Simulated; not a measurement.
**Run report: Cr, single-point calculation**

The run: single-point calculation of Cr (Pm-3m, 1 atom in the cell). Method and program: DFT, PBE, plane waves, PAW.

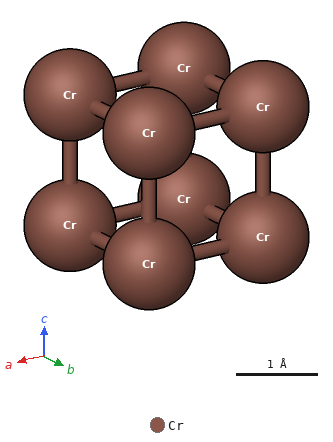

Fig. 1: The input geometry (ball-and-stick view of the cell of the calculation, seen at an oblique angle).

Input file:
```yaml
crystal:
  lattice:
    - [1.7245889386, 0.0, 0.0]
    - [0.0, 1.7245889386, 0.0]
    - [0.0, 0.0, 1.7245889386]
  atoms:
    - { symbol: Cr, position: [0.0, 0.0, 0.0], spin: 2.0 }
kpoints:
  mp_grid: { grid: [16, 16, 16] }
  band_path:
    path:
      - [0.0, 0.0, 0.0]
      - [0.0, 0.5, 0.0]
      - [0.5, 0.5, 0.0]
      - [0.0, 0.0, 0.0]
      - [0.5, 0.5, 0.5]
      - [0.0, 0.5, 0.0]
      - [0.5, 0.5, 0.5]
      - [0.5, 0.5, 0.0]
    npoints: 8
scf:
  occupations: { method: fermi_dirac, width: 0.05 }
  max_iter: 50
hamiltonian:
  xc: pbe
  pseudopotentials: { kind: paw }
output:
  forces: true
  stress: true
  eigenvalues: true
  populations: true
```

Machine: 1 thread of Intel Xeon (Granite Rapids), 64 GiB of memory available, shared host.

Command:
```bash
dft run input.yaml --threads 1 --pin off --max-ram 3072MiB --backend cpu --events-out ev --progress --plain --runs-dir out
```

Log:
```
Error: inconsistent input (magnetization.spin_polarized): false but per-atom `spin:`, `per_species`, `initial_magnetization`, `magnetic_field`, or `spin_locking` is set
```

Outcome:

| quantity | value |
| --- | --- |
| outcome | refused by the program |
| space group (tolerance 0.01 Å) | Pm-3m (221) |

What went wrong:

A setting was made wrong on purpose: a moment without spin polarisation (`magnetization` and `crystal.atoms[0].spin`). The program refused the input: “inconsistent input (magnetization.spin_polarized): false but per-atom `spin:`, `per_species`, `initial_magnetization`, `magnetic_field`, or `spin_locking` is set”

Run time: the run behind this lasted 0.02 s of wall time on one thread of Intel Xeon 6975P-C (Granite Rapids). The machine was shared with other jobs. The program was a development build.
